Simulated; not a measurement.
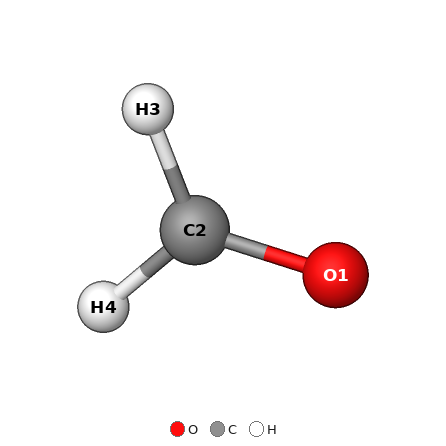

Harmonic vibrations computed with RKS PBE0-D4/def2-TZVP at a stationary point of the same level.

### How many imaginary frequencies does it have?

A minimum: no imaginary frequency, and the lowest mode lies at 1207 cm⁻¹.

### List the wavenumbers.

6 modes: 1207, 1267, 1532, 1853, 2901, 2961 cm⁻¹.

Cost: the PBE0-D4/def2-TZVP vibrational analysis behind this (4 atoms in its input) took 3.3 s of wall time on 4 threads of Arm Neoverse V1. The host was shared, so the time is rough. The program was a development build.
